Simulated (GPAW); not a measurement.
# Settings that the conductance of a Zr chain with one S atom in line needs, part 3 of 4

Wanted: a convergence study of zero-bias transport through a Zr chain with one S atom in line, with run times.

GPAW 26.7.0; GPAW LCAO, PAW setups; Landauer transmission from Green's functions with principal layers (ASE), zero bias.

So far, transmission at the Fermi level (one spin): step 2 (base settings) 2.10; step 8 (varying the width of the vacuum box, box 6 × 6 Å) 2.29; step 9 (varying the width of the vacuum box, box 7.5 × 7.5 Å) 2.14; step 10 (varying the width of the vacuum box, box 11 × 11 Å) 2.09; step 11 (width of the vacuum box, box 13 × 13 Å) 2.09.

**12. Convergence in the width of the vacuum box**

The runs and the base run on one axis.

This step: convergence of the conductance (GPAW 26.7.0).

Table of conductance by width of the vacuum box:

| width of the vacuum box (Å) | conductance (G₀) |
| --- | --- |
| 5.00 | 2.42 |
| 6.00 | 2.29 |
| 7.50 | 2.14 |
| 9.00 | 2.11 |
| 11.00 | 2.09 |
| 13.00 | 2.09 |

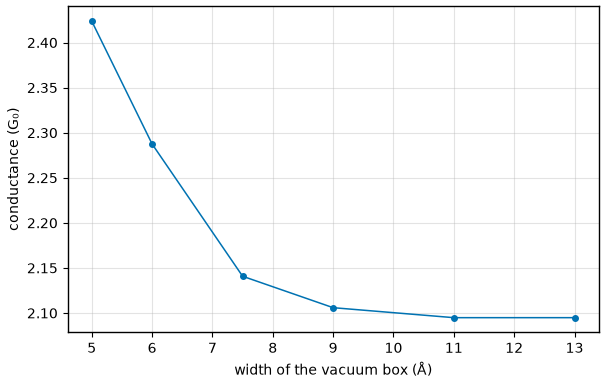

Conductance, plotted against width of the vacuum box.

**13. Grid spacing: h = 0.3**

The real-space grid carries density and potential; a coarse one breaks translation symmetry along the lead and scatters electrons that should pass.

This step: GPAW LCAO, PAW setups; Landauer transmission from Green's functions with principal layers (ASE), zero bias (GPAW 26.7.0).

run.py reads:

```python
import json
import numpy as np
from ase import Atoms
from ase.transport.calculators import TransportCalculator
from gpaw import GPAW, FermiDirac
from gpaw.lcao.tools import get_lcao_hamiltonian
from scipy.linalg import eigh

# The junction with lead layers at both ends, along the third cell vector
device = Atoms(
    ['Zr', 'Zr', 'Zr', 'Zr', 'Zr', 'Zr', 'S', 'Zr', 'Zr', 'Zr', 'Zr', 'Zr', 'Zr'],
    positions=[
        [4.50000, 4.50000, 1.30000],
        [4.50000, 4.50000, 3.90000],
        [4.50000, 4.50000, 6.50000],
        [4.50000, 4.50000, 9.10000],
        [4.50000, 4.50000, 11.70000],
        [4.50000, 4.50000, 14.30000],
        [4.50000, 4.50000, 16.48750],
        [4.50000, 4.50000, 18.67500],
        [4.50000, 4.50000, 21.27500],
        [4.50000, 4.50000, 23.87500],
        [4.50000, 4.50000, 26.47500],
        [4.50000, 4.50000, 29.07500],
        [4.50000, 4.50000, 31.67500]],
    cell=[[9.0, 0.0, 0.0], [0.0, 9.0, 0.0], [0.0, 0.0, 32.975]],
    pbc=True)

# One principal layer of the lead: the first 4 atoms of the device
lead = Atoms(
    ['Zr', 'Zr', 'Zr', 'Zr'],
    positions=[
        [4.50000, 4.50000, 1.30000],
        [4.50000, 4.50000, 3.90000],
        [4.50000, 4.50000, 6.50000],
        [4.50000, 4.50000, 9.10000]],
    cell=[[9.0, 0.0, 0.0], [0.0, 9.0, 0.0], [0.0, 0.0, 10.4]],
    pbc=True)

settings = dict(mode='lcao', basis='dzp', xc='LDA', h=0.3,
                occupations=FermiDirac(0.1), maxiter=250,
                mixer=dict(beta=0.1, nmaxold=8, weight=100.0),
                convergence=dict(density=0.0001))
energies = np.arange(-2, 2 + 1e-9, 0.05)
eta = 0.0001
n1, n2 = 1, 1
# k and -k transmit alike, so half of the mesh across the current serves
mesh = [(i, j) for i in range(n1) for j in range(n2) if (i, j) <= (-i % n1, -j % n2)]
weights = np.array([1 if (i, j) == (-i % n1, -j % n2) else 2 for i, j in mesh]) / (n1 * n2)

# [... helper functions left out ...]
fermi_lead = ground_state(lead, (1, 1, 11), 'lead.txt')
fermi_device = ground_state(device, (1, 1, 3), 'device.txt')
# [... loop over the mesh left out, but for ...]
        # Shift the lead onto the potential of the device's first layer
        shift = ((H[:, 0, 0] - H0[:, 0, 0]) / S0[0, 0]).real.mean()
# [...]
kT = 8.617333e-5 * 77
bias = [0.1, 0.2, 0.5, 1.0, 1.5, 2.0]
# [... integrals and printing left out ...]
```

The run is started by

```sh
$ OMP_NUM_THREADS=1 OPENBLAS_NUM_THREADS=2 python run.py
```

What it wrote:

```text
basis functions: device 361, principal layer 116
Fermi level: lead -1.9976 eV, device -2.0654 eV; lead shifted by 0.0040 eV
largest coupling past the next layer 9.77e-06 eV, largest misfit of the first layer 0.027 eV
  E-E_F (eV)   T (one spin)  [channel counts left out]
    -2.000    1.2760e-01
    -1.950    1.3467e-01
    -1.900    1.4071e-01
    -1.850    1.4553e-01
    -1.800    1.4898e-01
    -1.750    1.5096e-01
    -1.700    1.5121e-01
    -1.650    1.4978e-01
    -1.600    1.4664e-01
    -1.550    1.4182e-01
    -1.500    2.2048e-01
    -1.450    4.1171e-01
    -1.400    5.4636e-01
    -1.350    6.6651e-01
    -1.300    7.7936e-01
    -1.250    8.8345e-01
[...]
1.650    6.2456e-01
     1.700    6.1322e-01
     1.750    6.0076e-01
     1.800    5.8724e-01
     1.850    5.7313e-01
     1.900    5.5912e-01
     1.950    5.4390e-01
     2.000    5.2733e-01
conductance at 77 K: 2.1055 G0 a cell; thermopower -0.2958 uV/K
current from the zero-bias T(E) at 0.1 V: 16.358 uA
current from the zero-bias T(E) at 0.2 V: 32.86 uA
current from the zero-bias T(E) at 0.5 V: 82.84 uA
current from the zero-bias T(E) at 1.0 V: 163.68 uA
current from the zero-bias T(E) at 1.5 V: 239.22 uA
current from the zero-bias T(E) at 2.0 V: 304.19 uA
```

Wall time 37 s (2 threads of Intel Xeon 6975P-C (Granite Rapids), shared host); peak memory 0.58 GiB.

Numbers from this step:

- conductance: 2.106 G₀
- largest misfit of the first principal layer: 0.02679 eV
- shift that aligns the lead: 0.004030 eV
- transmission at the Fermi level (one spin): 2.103

One spin. Transmission, zone mean against energy, zero at the Fermi level:

| energy (eV) | transmission, zone mean |
| --- | --- |
| -2.000 | 0.128 |
| -1.500 | 0.220 |
| -1.000 | 1.37 |
| -0.500 | 1.97 |
| 0.000 | 2.10 |
| 0.200 | 2.23 |
| 0.500 | 2.08 |
| 1.000 | 1.52 |
| 1.500 | 0.653 |
| 2.000 | 0.527 |

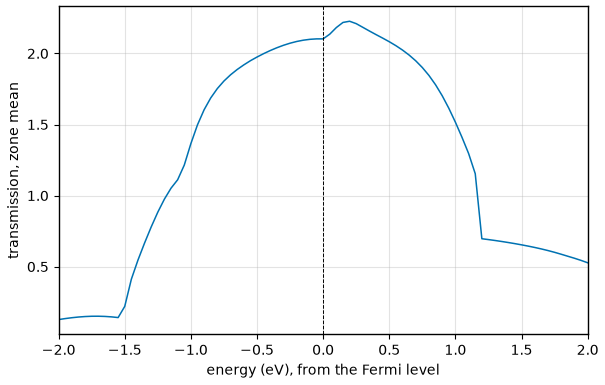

Transmission, zone mean, plotted against energy.

Not self-consistent under bias; the bias window is split evenly. The current through one cell, from the zero-bias transmission by bias:

| bias (V) | current through one cell, from the zero-bias transmission (μA) |
| --- | --- |
| 0.100 | 16.4 |
| 0.200 | 32.9 |
| 0.500 | 82.8 |
| 1.000 | 164 |
| 1.500 | 239 |
| 2.000 | 304 |

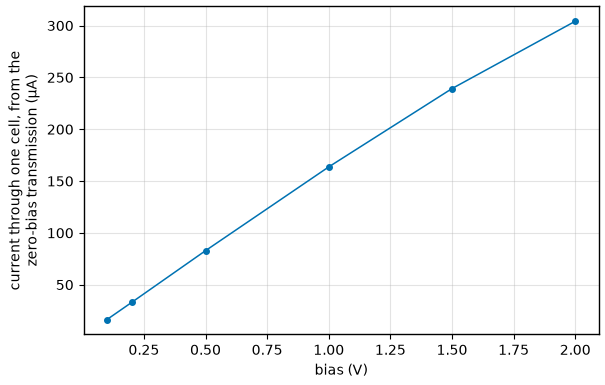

Current through one cell, from the zero-bias transmission, plotted against bias.

The conductance equals that of the base run to 0.2 %.

**14. Grid spacing: h = 0.26**

run.py: that of step 13 with these lines changed.

```diff
@@ -39,3 +39,3 @@
 
-settings = dict(mode='lcao', basis='dzp', xc='LDA', h=0.3,
+settings = dict(mode='lcao', basis='dzp', xc='LDA', h=0.26,
                 occupations=FermiDirac(0.1), maxiter=250,
```

What it wrote:

```text
basis functions: device 361, principal layer 116
Fermi level: lead -1.9997 eV, device -2.0674 eV; lead shifted by 0.0055 eV
largest coupling past the next layer 9.78e-06 eV, largest misfit of the first layer 0.024 eV
  E-E_F (eV)   T (one spin)  [channel counts left out]
    -2.000    1.2588e-01
    -1.950    1.3301e-01
    -1.900    1.3915e-01
    -1.850    1.4413e-01
    -1.800    1.4777e-01
    -1.750    1.5009e-01
    -1.700    1.5054e-01
    -1.650    1.4943e-01
    -1.600    1.4662e-01
    -1.550    1.4213e-01
    -1.500    2.2898e-01
    -1.450    4.2135e-01
    -1.400    5.4821e-01
    -1.350    6.6500e-01
    -1.300    7.7825e-01
    -1.250    8.8455e-01
[...]
1.650    6.2615e-01
     1.700    6.1506e-01
     1.750    6.0276e-01
     1.800    5.8934e-01
     1.850    5.7550e-01
     1.900    5.6155e-01
     1.950    5.4634e-01
     2.000    5.2979e-01
conductance at 77 K: 2.1049 G0 a cell; thermopower -0.3451 uV/K
current from the zero-bias T(E) at 0.1 V: 16.36 uA
current from the zero-bias T(E) at 0.2 V: 32.865 uA
current from the zero-bias T(E) at 0.5 V: 82.85 uA
current from the zero-bias T(E) at 1.0 V: 163.7 uA
current from the zero-bias T(E) at 1.5 V: 239.22 uA
current from the zero-bias T(E) at 2.0 V: 304.12 uA
```

The job ended after 57 s (2 threads; peak memory 0.83 GiB).

This step gave:

* conductance: 2.105 G₀
* largest coupling past the next principal layer: 9.78e-6 eV
* largest misfit of the first principal layer: 0.02388 eV
* shift that aligns the lead: 0.005482 eV
* transmission at the Fermi level (one spin): 2.101

One spin. The transmission, zone mean by energy, zero at the Fermi level:

| energy (eV) | transmission, zone mean |
| --- | --- |
| -2.000 | 0.126 |
| -1.500 | 0.229 |
| -1.000 | 1.36 |
| -0.500 | 1.98 |
| 0.000 | 2.10 |
| 0.200 | 2.23 |
| 0.500 | 2.08 |
| 1.000 | 1.52 |
| 1.500 | 0.654 |
| 2.000 | 0.530 |

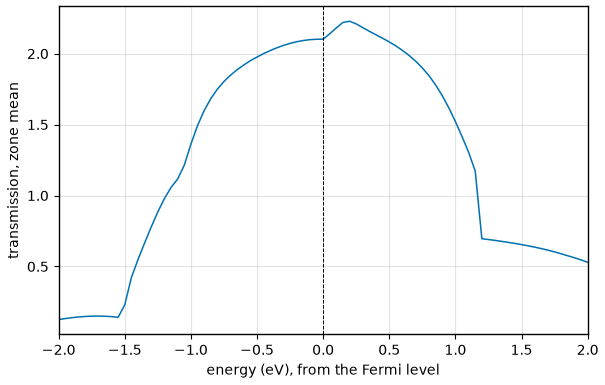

Transmission, zone mean against energy.

Not self-consistent under bias; the bias window is split evenly. Current through one cell, from the zero-bias transmission against bias:

| bias (V) | current through one cell, from the zero-bias transmission (μA) |
| --- | --- |
| 0.100 | 16.4 |
| 0.200 | 32.9 |
| 0.500 | 82.9 |
| 1.000 | 164 |
| 1.500 | 239 |
| 2.000 | 304 |

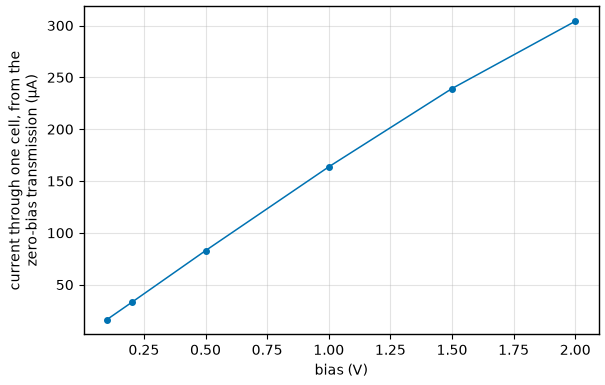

Current through one cell, from the zero-bias transmission against bias.

The conductance equals that of the base run to 0.2 %.

**15. Varying the grid spacing**

run.py: that of step 14 with these lines changed.

```diff
@@ -39,3 +39,3 @@
 
-settings = dict(mode='lcao', basis='dzp', xc='LDA', h=0.26,
+settings = dict(mode='lcao', basis='dzp', xc='LDA', h=0.22,
                 occupations=FermiDirac(0.1), maxiter=250,
```

What it wrote:

```text
basis functions: device 361, principal layer 116
Fermi level: lead -2.0000 eV, device -2.0677 eV; lead shifted by 0.0049 eV
largest coupling past the next layer 9.78e-06 eV, largest misfit of the first layer 0.025 eV
  E-E_F (eV)   T (one spin)  [channel counts left out]
    -2.000    1.2568e-01
    -1.950    1.3280e-01
    -1.900    1.3894e-01
[...]
1.950    5.4671e-01
     2.000    5.3030e-01
conductance at 77 K: 2.1057 G0 a cell; thermopower -0.3339 uV/K
current from the zero-bias T(E) at 0.1 V: 16.365 uA
current from the zero-bias T(E) at 0.2 V: 32.875 uA
current from the zero-bias T(E) at 0.5 V: 82.875 uA
current from the zero-bias T(E) at 1.0 V: 163.74 uA
current from the zero-bias T(E) at 1.5 V: 239.28 uA
current from the zero-bias T(E) at 2.0 V: 304.23 uA
```

It took 71 s on 2 threads; peak memory 1 GiB.

The conductance equals that of the base run to 0.2 %.

**16. Varying the grid spacing**

run.py: that of step 15 with these lines changed.

```diff
@@ -39,3 +39,3 @@
 
-settings = dict(mode='lcao', basis='dzp', xc='LDA', h=0.22,
+settings = dict(mode='lcao', basis='dzp', xc='LDA', h=0.16,
                 occupations=FermiDirac(0.1), maxiter=250,
```

What it wrote:

```text
basis functions: device 361, principal layer 116
Fermi level: lead -2.0008 eV, device -2.0683 eV; lead shifted by 0.0053 eV
largest coupling past the next layer 9.78e-06 eV, largest misfit of the first layer 0.024 eV
  E-E_F (eV)   T (one spin)  [channel counts left out]
    -2.000    1.2528e-01
    -1.950    1.3244e-01
    -1.900    1.3864e-01
[...]
1.950    5.4691e-01
     2.000    5.3045e-01
conductance at 77 K: 2.106 G0 a cell; thermopower -0.3447 uV/K
current from the zero-bias T(E) at 0.1 V: 16.369 uA
current from the zero-bias T(E) at 0.2 V: 32.884 uA
current from the zero-bias T(E) at 0.5 V: 82.896 uA
current from the zero-bias T(E) at 1.0 V: 163.78 uA
current from the zero-bias T(E) at 1.5 V: 239.32 uA
current from the zero-bias T(E) at 2.0 V: 304.28 uA
```

Run time: 2.8 min. Hardware: 2 threads; peak memory 2.4 GiB.

One spin. The transmission, zone mean by energy, zero at the Fermi level:

| energy (eV) | transmission, zone mean |
| --- | --- |
| -2.0000 | 0.125 |
| -1.7500 | 0.148 |
| -1.5000 | 0.231 |
| -1.2500 | 0.886 |
| -1.0000 | 1.36 |
| -0.7500 | 1.81 |
| -0.5000 | 1.98 |
| -0.2500 | 2.07 |
| 0.0000 | 2.10 |
| 0.2000 | 2.23 |
| 0.2500 | 2.21 |
| 0.5000 | 2.08 |
| 0.7500 | 1.90 |
| 1.0000 | 1.52 |
| 1.2500 | 0.690 |
| 1.5000 | 0.654 |
| 1.7500 | 0.603 |
| 2.0000 | 0.530 |

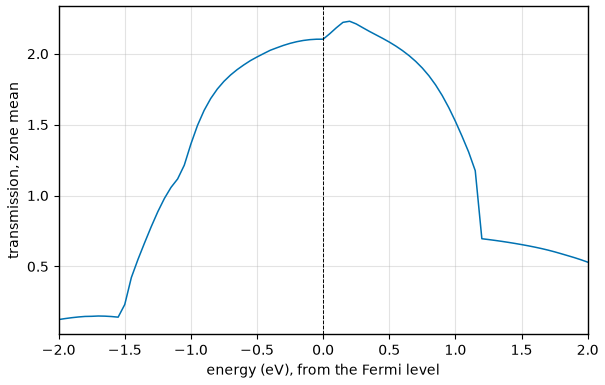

Transmission, zone mean against energy.

The conductance equals that of the base run to 0.2 %.

**17. Varying the grid spacing**

run.py: that of step 16 with these lines changed.

```diff
@@ -39,3 +39,3 @@
 
-settings = dict(mode='lcao', basis='dzp', xc='LDA', h=0.16,
+settings = dict(mode='lcao', basis='dzp', xc='LDA', h=0.14,
                 occupations=FermiDirac(0.1), maxiter=250,
```

What it wrote:

```text
basis functions: device 361, principal layer 116
Fermi level: lead -2.0008 eV, device -2.0683 eV; lead shifted by 0.0053 eV
largest coupling past the next layer 9.78e-06 eV, largest misfit of the first layer 0.024 eV
  E-E_F (eV)   T (one spin)  [channel counts left out]
    -2.000    1.2527e-01
    -1.950    1.3243e-01
    -1.900    1.3862e-01
[...]
1.950    5.4692e-01
     2.000    5.3047e-01
conductance at 77 K: 2.106 G0 a cell; thermopower -0.3441 uV/K
current from the zero-bias T(E) at 0.1 V: 16.369 uA
current from the zero-bias T(E) at 0.2 V: 32.884 uA
current from the zero-bias T(E) at 0.5 V: 82.896 uA
current from the zero-bias T(E) at 1.0 V: 163.78 uA
current from the zero-bias T(E) at 1.5 V: 239.31 uA
current from the zero-bias T(E) at 2.0 V: 304.27 uA
```

Run time: 4.3 min. Hardware: 2 threads; peak memory 3.5 GiB.

One spin. Table of transmission, zone mean by energy, zero at the Fermi level:

| energy (eV) | transmission, zone mean |
| --- | --- |
| -2.000 | 0.125 |
| -1.800 | 0.147 |
| -1.600 | 0.147 |
| -1.400 | 0.549 |
| -1.200 | 0.980 |
| -1.000 | 1.36 |
| -0.800 | 1.75 |
| -0.600 | 1.92 |
| -0.400 | 2.02 |
| -0.200 | 2.08 |
| 0.000 | 2.10 |
| 0.200 | 2.23 |
| 0.400 | 2.13 |
| 0.600 | 2.02 |
| 0.800 | 1.84 |
| 1.000 | 1.52 |
| 1.200 | 0.695 |
| 1.400 | 0.670 |
| 1.600 | 0.636 |
| 1.800 | 0.590 |
| 2.000 | 0.530 |

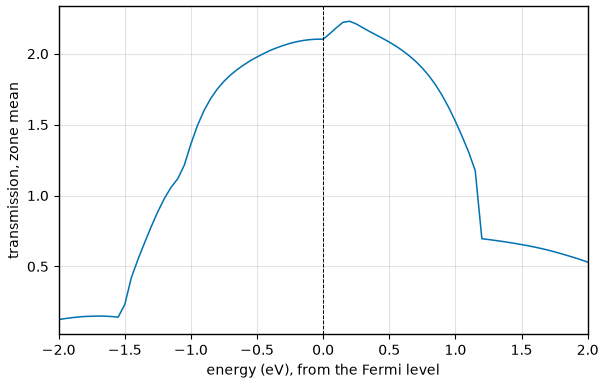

Transmission, zone mean against energy.

The conductance equals that of the base run to 0.2 %.

**18. Convergence in the grid spacing**

The runs and the base run on one axis.

This step: convergence of the conductance (GPAW 26.7.0).

The conductance stays at 2.11 G₀ for grid spacing from 0.14 to 0.3 Å.

**19. Varying the k-points along the lead: lead_nz = 2**

The lead's own mesh along the current sets its density and potential; where the lead is aligned to the junction's end layer, a rigid shift drops out.

This step: GPAW LCAO, PAW setups; Landauer transmission from Green's functions with principal layers (ASE), zero bias (GPAW 26.7.0).

run.py: that of step 17 with these lines changed.

```diff
@@ -39,3 +39,3 @@
 
-settings = dict(mode='lcao', basis='dzp', xc='LDA', h=0.14,
+settings = dict(mode='lcao', basis='dzp', xc='LDA', h=0.2,
                 occupations=FermiDirac(0.1), maxiter=250,
@@ -51,3 +51,3 @@
 # [... helper functions left out ...]
-fermi_lead = ground_state(lead, (1, 1, 11), 'lead.txt')
+fermi_lead = ground_state(lead, (1, 1, 2), 'lead.txt')
 fermi_device = ground_state(device, (1, 1, 3), 'device.txt')
```

What it wrote:

```text
basis functions: device 361, principal layer 116
Fermi level: lead -2.1078 eV, device -2.0679 eV; lead shifted by 0.0479 eV
largest coupling past the next layer 9.78e-06 eV, largest misfit of the first layer 0.100 eV
  E-E_F (eV)   T (one spin)  channels
    -2.000    1.0874e-01    1.0000
    -1.950    1.1709e-01    1.0000
    -1.900    1.2590e-01    1.0000
    -1.850    1.3486e-01    1.0000
    -1.800    1.4353e-01    1.0000
    -1.750    1.5135e-01    1.0000
    -1.700    1.5752e-01    1.0000
    -1.650    1.6168e-01    1.0000
    -1.600    1.6275e-01    1.0000
    -1.550    1.6039e-01    1.0000
    -1.500    1.5441e-01    1.0000
    -1.450    5.5595e-01    3.0000
    -1.400    5.5043e-01    3.0000
    -1.350    6.1649e-01    3.0000
    -1.300    7.2209e-01    3.0000
    -1.250    8.4819e-01    3.0000
[...]
1.650    6.2067e-01    4.0000
     1.700    6.0957e-01    4.0000
     1.750    5.9628e-01    4.0000
     1.800    5.8176e-01    4.0000
     1.850    5.6853e-01    4.0000
     1.900    5.5461e-01    2.0000
     1.950    5.3963e-01    2.0000
     2.000    5.2363e-01    2.0000
conductance at 77 K: 2.0968 G0 a cell; thermopower 0.1477 uV/K
current from the zero-bias T(E) at 0.1 V: 16.245 uA
current from the zero-bias T(E) at 0.2 V: 32.553 uA
current from the zero-bias T(E) at 0.5 V: 82.569 uA
current from the zero-bias T(E) at 1.0 V: 163.63 uA
current from the zero-bias T(E) at 1.5 V: 239.96 uA
current from the zero-bias T(E) at 2.0 V: 302.54 uA
```

Run time: 90 s. Hardware: 2 threads; peak memory 1.3 GiB.

Numbers from this step:

```yaml
conductance: 2.097 G₀
largest_misfit_of_the_first_principal_layer: 0.1004 eV
shift_that_aligns_the_lead: 0.04794 eV
transmission_at_the_fermi_level_one_spin: 2.097
```

One spin. Table of transmission, zone mean by energy, zero at the Fermi level:

| energy (eV) | transmission, zone mean |
| --- | --- |
| -2.000 | 0.109 |
| -1.800 | 0.144 |
| -1.600 | 0.163 |
| -1.400 | 0.550 |
| -1.200 | 0.974 |
| -1.000 | 1.30 |
| -0.800 | 1.68 |
| -0.600 | 1.94 |
| -0.400 | 2.06 |
| -0.200 | 2.11 |
| 0.000 | 2.10 |
| 0.200 | 2.24 |
| 0.400 | 2.11 |
| 0.600 | 2.05 |
| 0.800 | 1.88 |
| 1.000 | 1.41 |
| 1.200 | 0.702 |
| 1.400 | 0.673 |
| 1.600 | 0.631 |
| 1.800 | 0.582 |
| 2.000 | 0.524 |

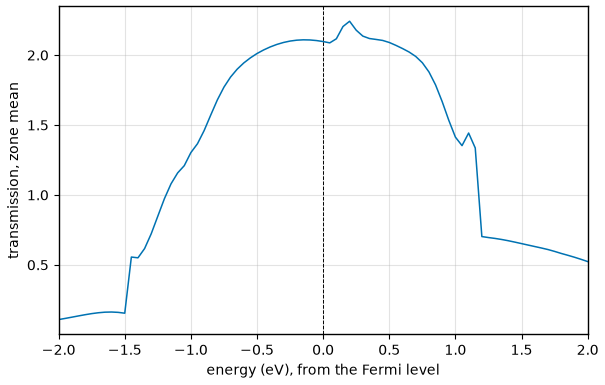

Transmission, zone mean, plotted against energy.

Crossings of the lead's bands, unfolded to its shortest repeat. Open channels, zone mean against energy, zero at the Fermi level:

| energy (eV) | open channels, zone mean |
| --- | --- |
| -2.000 | 1 |
| -1.800 | 1 |
| -1.600 | 1 |
| -1.400 | 3 |
| -1.200 | 3 |
| -1.000 | 4 |
| -0.800 | 4 |
| -0.600 | 4 |
| -0.400 | 4 |
| -0.200 | 4 |
| 0.000 | 4 |
| 0.200 | 6 |
| 0.400 | 6 |
| 0.600 | 6 |
| 0.800 | 6 |
| 1.000 | 6 |
| 1.200 | 6 |
| 1.400 | 4 |
| 1.600 | 4 |
| 1.800 | 4 |
| 2.000 | 2 |

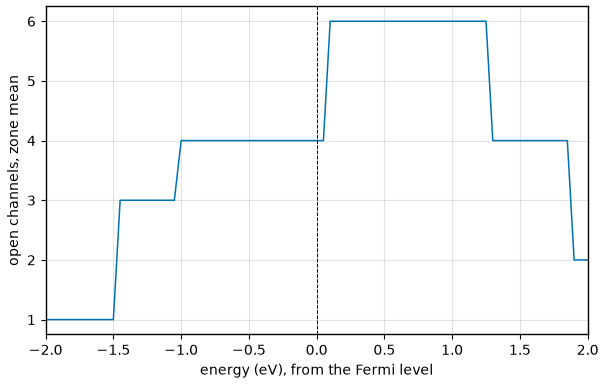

Open channels, zone mean, plotted against energy.

Not self-consistent under bias; the bias window is split evenly. Table of current through one cell, from the zero-bias transmission by bias:

| bias (V) | current through one cell, from the zero-bias transmission (μA) |
| --- | --- |
| 0.100 | 16.2 |
| 0.200 | 32.6 |
| 0.500 | 82.6 |
| 1.000 | 164 |
| 1.500 | 240 |
| 2.000 | 303 |

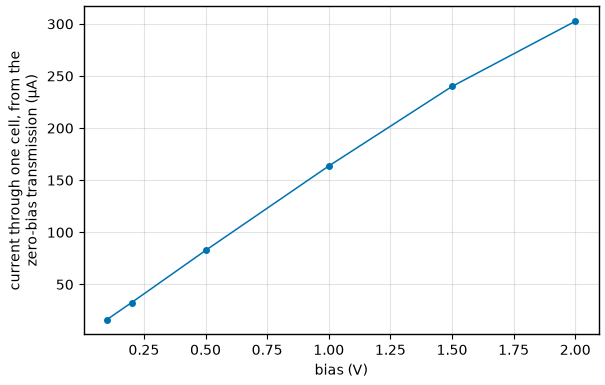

Current through one cell, from the zero-bias transmission against bias.

The conductance, 2.10 G₀, lies 0.4 % below that of the base run.

[end of part 3 of 4]

[Logs are printed without paths, hosts, clocks, repeated set-up lines and the standing remarks that a program may print on its own settings, such as how far it seeks lower states.]

[Hosts, paths, dates, database ids (printed as entryN), source tags and the programs' standing remarks are cut or masked in the printed files.]
